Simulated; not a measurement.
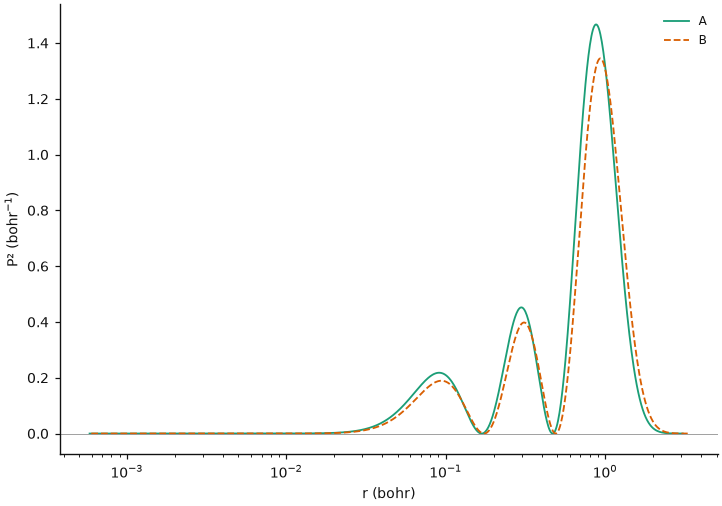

Two nuclei with the same 73 electrons, [Xe] 4f14 5d5 (5d3/2: 4, 5d5/2: 1), were computed: Po¹¹⁺; Rn¹³⁺. Computed with the in-house radial solver: Dirac Kohn-Sham, LDA (Slater exchange, Perdew-Wang correlation), spin-unpolarised, spherical densities, point nucleus.

The plot shows P² of the 5d3/2 orbital in both runs (large components where relativistic).

**Which curve belongs to which run?**

A is Rn¹³⁺ (⟨r⟩ = 0.945 bohr, eigenvalue −258.9 eV); B is Po¹¹⁺ (⟨r⟩ = 1.02 bohr, eigenvalue −203.3 eV). The larger nuclear charge pulls the orbital in.

Timing: two timed runs behind this took 0.23 s of wall time each, on one thread (processor not recorded).
